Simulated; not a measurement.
## Nudged elastic band, with input and output: C2H5Si (charge −1)

System: C2H5Si, charge −1.
Method: RKS PBE-D4/6-31G*.

One setting was made poor on purpose. It belongs to a series of runs on one base structure; here: band between the two ends. Figures and captions count atoms from 1; the log counts them from 0 in places.

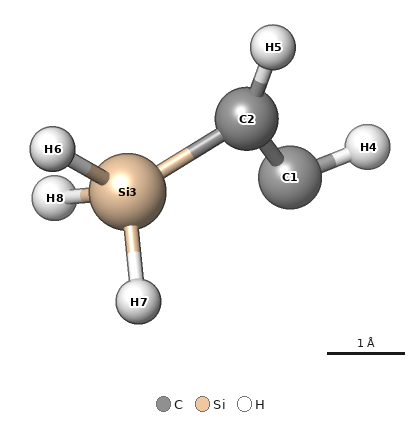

Figure 1. The starting structure (ball-and-stick view, seen at a tilt; atoms are numbered from 1 in the order of the input). Bond lengths as drawn: C–C 1.37 Å, C–H 1.12 to 1.14 Å, C–Si 1.84 Å and H–Si 1.52 to 1.57 Å.

Input
```yaml
crystal:
  periodic: [false, false, false]
  atoms:
    - { symbol: C, position_ang: [-0.855075, -0.221914, -1.299369] }
    - { symbol: C, position_ang: [-0.311427, 0.730108, -0.480164] }
    - { symbol: Si, position_ang: [0.489723, -0.373778, 0.748635] }
    - { symbol: H, position_ang: [-1.427339, 0.225703, -2.172344] }
    - { symbol: H, position_ang: [-0.324404, 1.851968, -0.510079] }
    - { symbol: H, position_ang: [1.25883, 0.343279, 1.911068] }
    - { symbol: H, position_ang: [1.592077, -1.283241, 0.239664] }
    - { symbol: H, position_ang: [-0.422385, -1.272115, 1.56259] }
total_charge: -1
basis:
  gaussian: { orbitals: "6-31G*" }
hamiltonian:
  xc: pbe
  dispersion: d4
neb:
  order_check: false
  images: 9
  f_tol: 0.05
  max_iterations: 10
  final_atoms:
    - { symbol: C, position_ang: [-1.39544619, 0.40292912, -0.59790757] }
    - { symbol: C, position_ang: [-0.04609042, 0.4238834, -0.82441306] }
    - { symbol: Si, position_ang: [0.51348848, -0.40174519, 0.71672126] }
    - { symbol: H, position_ang: [-1.98994493, 0.87563145, -1.44212457] }
    - { symbol: H, position_ang: [0.57392127, 0.81423124, -1.67420581] }
    - { symbol: H, position_ang: [0.21549305, 0.30849209, 2.02397057] }
    - { symbol: H, position_ang: [2.06268537, -0.58757104, 0.86875055] }
    - { symbol: H, position_ang: [0.06589338, -1.83584107, 0.92920963] }
  initial_path:
    images:
      - { positions_ang: [[-0.855075, -0.221914, -1.299369], [-0.311427, 0.730108, -0.480164], [0.489723, -0.373778, 0.748635], [-1.427339, 0.225703, -2.172344], [-0.324404, 1.851968, -0.510079], [1.25883, 0.343279, 1.911068], [1.592077, -1.283241, 0.239664], [-0.422385, -1.272115, 1.56259]] }
      - { positions_ang: [[-0.9641334, -0.17949739, -1.26773767], [-0.29732967, 0.67656061, -0.50782837], [0.50402415, -0.38344855, 0.75723644], [-1.49195375, 0.31324518, -2.1379708], [-0.19608691, 1.75750643, -0.60080024], [1.14935787, 0.36709961, 1.92718298], [1.66314288, -1.21210544, 0.30923228], [-0.36702116, -1.33935043, 1.52068639]] }
      - { positions_ang: [[-1.07319181, -0.13708078, -1.23610635], [-0.28323235, 0.62301322, -0.53549274], [0.5183253, -0.39311911, 0.76583787], [-1.5565685, 0.40078735, -2.1035976], [-0.06776982, 1.66304485, -0.69152148], [1.03988573, 0.39092022, 1.94329797], [1.73420876, -1.14096988, 0.37880055], [-0.31165732, -1.40658587, 1.47878277]] }
      - { positions_ang: [[-1.18225021, -0.09466417, -1.20447502], [-0.26913502, 0.56946584, -0.56315711], [0.53262645, -0.40278966, 0.77443931], [-1.62118326, 0.48832953, -2.06922441], [0.06054728, 1.56858328, -0.78224272], [0.9304136, 0.41474082, 1.95941295], [1.80527464, -1.06983433, 0.44836883], [-0.25629348, -1.4738213, 1.43687916]] }
      - { positions_ang: [[-1.29130862, -0.05224756, -1.17284369], [-0.25503769, 0.51591845, -0.59082148], [0.5469276, -0.41246021, 0.78304075], [-1.68579801, 0.5758717, -2.03485121], [0.18886437, 1.4741217, -0.87296396], [0.82094146, 0.43856143, 1.97552794], [1.87634052, -0.99869877, 0.51793711], [-0.20092963, -1.54105674, 1.39497554]] }
      - { positions_ang: [[-1.40036702, -0.00983096, -1.14121236], [-0.24094036, 0.46237106, -0.61848585], [0.56122875, -0.42213077, 0.79164218], [-1.75041276, 0.66341388, -2.00047801], [0.31718146, 1.37966013, -0.9636852], [0.71146933, 0.46238204, 1.99164292], [1.9474064, -0.92756321, 0.58750539], [-0.14556579, -1.60829217, 1.35307193]] }
      - { positions_ang: [[-1.39938286, 0.07272106, -1.0325514], [-0.20197038, 0.45467353, -0.65967129], [0.5516807, -0.41805365, 0.776658], [-1.79831919, 0.70585739, -1.88880732], [0.36852942, 1.26657435, -1.10578932], [0.61227407, 0.43160405, 1.99810845], [1.97046219, -0.85956478, 0.64375442], [-0.10327396, -1.65380195, 1.26829947]] }
      - { positions_ang: [[-1.39839869, 0.15527308, -0.92389045], [-0.16300039, 0.44697599, -0.70085673], [0.54213264, -0.41397654, 0.76167382], [-1.84622563, 0.74830091, -1.77713663], [0.41987738, 1.15348857, -1.24789344], [0.51307882, 0.40082606, 2.00457398], [1.99351799, -0.79156634, 0.70000345], [-0.06098212, -1.69931173, 1.18352701]] }
      - { positions_ang: [[-1.39741453, 0.23782509, -0.81522949], [-0.1240304, 0.43927846, -0.74204218], [0.53258459, -0.40989942, 0.74668963], [-1.89413206, 0.79074442, -1.66546594], [0.47122534, 1.04040279, -1.38999756], [0.41388356, 0.37004807, 2.01103951], [2.01657378, -0.72356791, 0.75625248], [-0.01869029, -1.74482151, 1.09875455]] }
      - { positions_ang: [[-1.39643036, 0.32037711, -0.70656853], [-0.08506041, 0.43158093, -0.78322762], [0.52303654, -0.4058223, 0.73170545], [-1.9420385, 0.83318794, -1.55379526], [0.52257331, 0.92731702, -1.53210169], [0.31468831, 0.33927008, 2.01750504], [2.03962958, -0.65556947, 0.81250152], [0.02360154, -1.79033129, 1.01398209]] }
      - { positions_ang: [[-1.39544619, 0.40292912, -0.59790757], [-0.04609042, 0.4238834, -0.82441306], [0.51348848, -0.40174519, 0.71672126], [-1.98994493, 0.87563145, -1.44212457], [0.57392127, 0.81423124, -1.67420581], [0.21549305, 0.30849209, 2.02397057], [2.06268537, -0.58757104, 0.86875055], [0.06589338, -1.83584107, 0.92920963]] }
```

Launch command:
```bash
dft run input.yaml --threads 1 --pin off --max-ram 2048MiB --backend cpu --events-out ev --progress --plain --runs-dir out
```

The program's output
```
Engine: dft, aarch64-unknown-linux-gnu
Functional definition: PBE
  parameter kappa = 0.804
  parameter beta = 0.06672455060314922
  exchange = pbe_x(kappa = kappa, mu = beta*pi^2/3)
  correlation = pbe_c(beta = beta)
756 factors; their error is unknown
mean field evaluation 1: about -10020.3316 eV, gradient 2.8e1 eV
mean field evaluation 2: about -10013.4418 eV, gradient 5.4e1 eV
mean field evaluation 4: about -10022.5075 eV, gradient 7.2e0 eV
mean field evaluation 8: about -10022.6444 eV, gradient 3.8e-2 eV
mean field evaluation 16: about -10022.5797 eV, gradient 1.3e-5 eV
mean field -10022.57970527 eV, -368.3230106203 hartree, gradient 1.3e-5 eV, S^2 0.000000; 0 other end points of the search recorded, 0 dependent functions left out
the calculation of the forces begins
reference -10022.57974028 eV, -368.3230119069 hartree; 16, 16 occupied and 43, 43 virtual orbitals, 756 factors
756 factors; their error is unknown
mean field evaluation 32: about -10022.5797 eV, gradient 1.0e-4 eV
mean field -10022.57972227 eV, -368.3230112450 hartree, gradient 2.2e-5 eV, S^2 0.000000; 0 other end points of the search recorded, 0 dependent functions left out
[... from here on the field's lines of each further geometry are left out, up to the last ...]
NEB iter   1: max|band force component| = 5.170e0 eV/Å  barrier→ = 0.4248 eV  barrier← = 0.4248 eV  Δτ_max = 0.0738 Å  (292 SCF iters)
NEB iter   2: max|band force component| = 1.287e0 eV/Å  barrier→ = 0.1201 eV  barrier← = 0.1201 eV  Δτ_max = 0.1461 Å  (263 SCF iters)
NEB iter   3: max|band force component| = 8.382e-1 eV/Å  barrier→ = 0.1524 eV  barrier← = 0.1524 eV  Δτ_max = 0.0944 Å  (259 SCF iters)
NEB iter   4: max|band force component| = 1.938e-1 eV/Å  barrier→ = 0.0953 eV  barrier← = 0.0953 eV  CI = image 5  Δτ_max = 0.0099 Å  (256 SCF iters)
NEB iter   5: max|band force component| = 6.683e-2 eV/Å  barrier→ = 0.0940 eV  barrier← = 0.0940 eV  CI = image 5  Δτ_max = 0.0096 Å  (274 SCF iters)
the calculation of the forces begins
reference -10022.56484981 eV, -368.3224646921 hartree; 16, 16 occupied and 43, 43 virtual orbitals, 756 factors
756 factors; their error is unknown
mean field evaluation 672: about -10022.1958 eV, gradient 1.2e1 eV
mean field -10022.48997876 eV, -368.3197132318 hartree, gradient 1.5e-5 eV, S^2 0.000000; 1 other end points of the search recorded, 0 dependent functions left out
the calculation of the forces begins
reference -10022.49001298 eV, -368.3197144891 hartree; 16, 16 occupied and 43, 43 virtual orbitals, 756 factors
NEB iter   6: max|band force component| = 3.505e-2 eV/Å  barrier→ = 0.0933 eV  barrier← = 0.0933 eV  CI = image 5  Δτ_max = 0.0000 Å  (490 SCF iters)
```

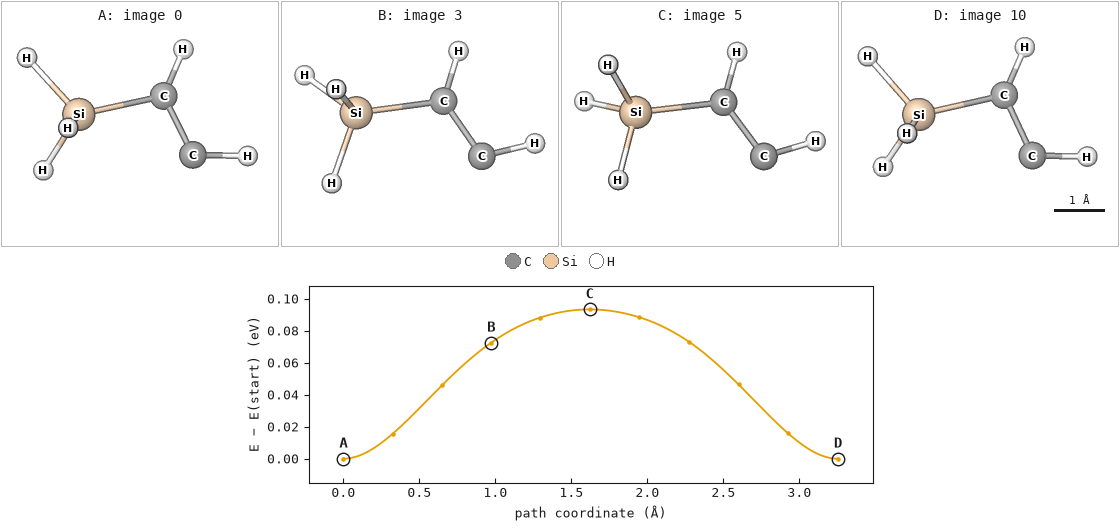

Figure 2. Images of the last band (counted from 0; ball-and-stick, seen at a tilt) above the energy along the path; the line is a cubic interpolation that uses the forces. The highest image is number 5, 0.093 eV above the start and 0.093 eV above the end (the climbing image); start and end have the same energy. The path is 3.25 Å long. The band converged in 6 iterations.

```
Total energy: -10022.65976789 eV, -368.3259528673 hartree
Atom 0 at    -1.411601    -0.047364    -1.112549 Å, force    -0.000012    -0.009821     0.009937 eV/Å
Atom 1 at    -0.232205     0.488163    -0.636188 Å, force     0.021716     0.030771     0.005239 eV/Å
Atom 2 at     0.544344    -0.386185     0.794473 Å, force    -0.018475    -0.004630    -0.015257 eV/Å
Atom 3 at    -1.741197     0.618497    -1.981239 Å, force    -0.007430    -0.010964    -0.001518 eV/Å
Atom 4 at     0.324349     1.399293    -1.003147 Å, force    -0.001951    -0.000802    -0.005278 eV/Å
Atom 5 at     0.763853     0.441174     2.072254 Å, force     0.001455     0.000950     0.009589 eV/Å
Atom 6 at     1.971825    -0.919503     0.587712 Å, force     0.010787    -0.006444     0.002037 eV/Å
Atom 7 at    -0.219367    -1.594065     1.278685 Å, force    -0.006091     0.000940    -0.004749 eV/Å
Dipole moment:     0.598199     0.169227     0.336918 e Å
this run last wrote the band of iteration 6 to [file]
```

The last band as extended XYZ (Å, eV, eV/Å)
```
8
Properties=species:S:1:pos:R:3:forces:R:3 image=0 energy=-10022.75306
C    -0.8551   -0.2219   -1.2994   -0.0021   0.0068   0.0040
C    -0.3114    0.7301   -0.4802   -0.0020  -0.0011  -0.0071
Si    0.4897   -0.3738    0.7486    0.0002   0.0017  -0.0056
H    -1.4273    0.2257   -2.1723    0.0035  -0.0022   0.0008
H    -0.3244    1.8520   -0.5101    0.0006  -0.0063   0.0040
H     1.2588    0.3433    1.9111   -0.0022  -0.0018   0.0018
H     1.5921   -1.2832    0.2397    0.0041   0.0003  -0.0028
H    -0.4224   -1.2721    1.5626   -0.0022   0.0026   0.0048
8
Properties=species:S:1:pos:R:3:forces:R:3 image=1 energy=-10022.73751
C    -0.9831   -0.2173   -1.2972    0.0224  -0.0057  -0.0232
C    -0.3007    0.6738   -0.5102   -0.0015   0.0006   0.0090
Si    0.5044   -0.3783    0.7660    0.0085   0.0048   0.0056
H    -1.5097    0.3202   -2.1511    0.0195  -0.0221  -0.0072
H    -0.1791    1.7879   -0.5800   -0.0368   0.0294   0.0256
H     1.1671    0.3914    1.9474    0.0265  -0.0058  -0.0070
H     1.6818   -1.2285    0.3084   -0.0242  -0.0188  -0.0203
H    -0.3807   -1.3491    1.5166   -0.0143   0.0177   0.0176
8
Properties=species:S:1:pos:R:3:forces:R:3 image=2 energy=-10022.70723
C    -1.1130   -0.1973   -1.2767    0.0305  -0.0196  -0.0142
C    -0.2906    0.6200   -0.5391   -0.0144   0.0116  -0.0037
Si    0.5201   -0.3810    0.7800    0.0033   0.0018   0.0001
H    -1.5797    0.4101   -2.1206    0.0174  -0.0195  -0.0148
H    -0.0426    1.7095   -0.6670   -0.0302   0.0346   0.0403
H     1.0778    0.4239    1.9816    0.0293  -0.0014  -0.0094
H     1.7694   -1.1665    0.3823   -0.0222  -0.0249  -0.0207
H    -0.3414   -1.4186    1.4596   -0.0137   0.0174   0.0224
8
Properties=species:S:1:pos:R:3:forces:R:3 image=3 energy=-10022.68054
C    -1.2339   -0.1616   -1.2370    0.0181  -0.0265  -0.0041
C    -0.2775    0.5703   -0.5689   -0.0041   0.0271  -0.0023
Si    0.5331   -0.3826    0.7891   -0.0085  -0.0046  -0.0078
H    -1.6395    0.4897   -2.0818    0.0072  -0.0126  -0.0150
H     0.0880    1.6175   -0.7674   -0.0162   0.0222   0.0301
H     0.9833    0.4423    2.0143    0.0221   0.0025  -0.0025
H     1.8495   -1.0935    0.4545   -0.0099  -0.0192  -0.0129
H    -0.3030   -1.4819    1.3972   -0.0088   0.0112   0.0146
8
Properties=species:S:1:pos:R:3:forces:R:3 image=4 energy=-10022.66481
C    -1.3350   -0.1111   -1.1815   -0.0006  -0.0254   0.0028
C    -0.2578    0.5256   -0.6016    0.0194   0.0385   0.0082
Si    0.5416   -0.3845    0.7933   -0.0166  -0.0087  -0.0129
H    -1.6938    0.5590   -2.0343   -0.0010  -0.0094  -0.0115
H     0.2114    1.5136   -0.8794   -0.0090   0.0078   0.0092
H     0.8785    0.4478    2.0447    0.0121   0.0029   0.0064
H     1.9182   -1.0105    0.5232    0.0015  -0.0117  -0.0051
H    -0.2631   -1.5400    1.3357   -0.0059   0.0059   0.0030
8
Properties=species:S:1:pos:R:3:forces:R:3 image=5 energy=-10022.65973
C    -1.4116   -0.0474   -1.1125    0.0000  -0.0098   0.0099
C    -0.2322    0.4882   -0.6362    0.0217   0.0308   0.0052
Si    0.5443   -0.3862    0.7945   -0.0185  -0.0046  -0.0153
H    -1.7412    0.6185   -1.9812   -0.0074  -0.0110  -0.0015
H     0.3243    1.3993   -1.0031   -0.0020  -0.0008  -0.0053
H     0.7639    0.4412    2.0723    0.0015   0.0009   0.0096
H     1.9718   -0.9195    0.5877    0.0108  -0.0064   0.0020
H    -0.2194   -1.5941    1.2787   -0.0061   0.0009  -0.0047
8
Properties=species:S:1:pos:R:3:forces:R:3 image=6 energy=-10022.66464
C    -1.4643    0.0361   -1.0154   -0.0129  -0.0014   0.0129
C    -0.2007    0.4677   -0.6700    0.0228   0.0082  -0.0011
Si    0.5464   -0.3899    0.7860   -0.0060  -0.0018  -0.0073
H    -1.8010    0.6730   -1.9020   -0.0074   0.0048   0.0025
H     0.4210    1.2845   -1.1387    0.0043  -0.0109  -0.0116
H     0.6578    0.4133    2.0913   -0.0112   0.0005   0.0041
H     2.0127   -0.8387    0.6357    0.0072   0.0049   0.0077
H    -0.1717   -1.6460    1.2131    0.0032  -0.0044  -0.0072
8
Properties=species:S:1:pos:R:3:forces:R:3 image=7 energy=-10022.67995
C    -1.4888    0.1284   -0.9117   -0.0101   0.0110   0.0286
C    -0.1652    0.4493   -0.7072    0.0034   0.0021  -0.0150
Si    0.5449   -0.3964    0.7726    0.0003   0.0025  -0.0044
H    -1.8582    0.7313   -1.8074   -0.0080   0.0126   0.0074
H     0.4933    1.1665   -1.2747    0.0212  -0.0292  -0.0190
H     0.5462    0.3875    2.0906   -0.0257  -0.0046   0.0025
H     2.0422   -0.7670    0.6870    0.0061   0.0181   0.0111
H    -0.1145   -1.6997    1.1508    0.0127  -0.0125  -0.0111
8
Properties=species:S:1:pos:R:3:forces:R:3 image=8 energy=-10022.70668
C    -1.4845    0.2270   -0.8020   -0.0091   0.0321   0.0207
C    -0.1281    0.4385   -0.7439   -0.0028  -0.0124  -0.0040
Si    0.5371   -0.4015    0.7563    0.0081   0.0029   0.0026
H    -1.9094    0.7835   -1.7016   -0.0112   0.0125   0.0248
H     0.5451    1.0456   -1.4094    0.0279  -0.0334  -0.0445
H     0.4336    0.3603    2.0773   -0.0404  -0.0060   0.0010
H     2.0580   -0.7011    0.7371    0.0099   0.0242   0.0178
H    -0.0518   -1.7522    1.0861    0.0176  -0.0199  -0.0185
8
Properties=species:S:1:pos:R:3:forces:R:3 image=9 energy=-10022.73732
C    -1.4508    0.3209   -0.6944   -0.0095   0.0336   0.0081
C    -0.0874    0.4318   -0.7825    0.0054  -0.0116   0.0036
Si    0.5258   -0.4037    0.7370    0.0128   0.0003   0.0065
H    -1.9551    0.8301   -1.5787   -0.0071   0.0085   0.0304
H     0.5727    0.9283   -1.5430    0.0137  -0.0296  -0.0441
H     0.3220    0.3346    2.0530   -0.0372  -0.0053  -0.0045
H     2.0642   -0.6433    0.7955    0.0072   0.0193   0.0200
H     0.0086   -1.7985    1.0130    0.0149  -0.0151  -0.0200
8
Properties=species:S:1:pos:R:3:forces:R:3 image=10 energy=-10022.75308
C    -1.3954    0.4029   -0.5979    0.0011   0.0004  -0.0008
C    -0.0461    0.4239   -0.8244   -0.0009  -0.0007   0.0028
Si    0.5135   -0.4017    0.7167    0.0013  -0.0018   0.0019
H    -1.9899    0.8756   -1.4421    0.0000  -0.0003   0.0000
H     0.5739    0.8142   -1.6742    0.0003   0.0010  -0.0019
H     0.2155    0.3085    2.0240   -0.0004  -0.0003  -0.0011
H     2.0627   -0.5876    0.8688   -0.0006   0.0008  -0.0010
H     0.0659   -1.8358    0.9292   -0.0008   0.0009   0.0000
```

Results in brief

- outcome: converged
- highest image above the start: 0.093 eV
- highest image above the end: 0.093 eV
- hardware: 1 thread of Arm Neoverse V2, 24 GiB of memory available, shared host
- wall time: 80 s
- peak memory: 0.11 GiB

Notes

A deliberately poor setting: few iterations. Whether the highest image is a saddle point, and of what order, was not checked.
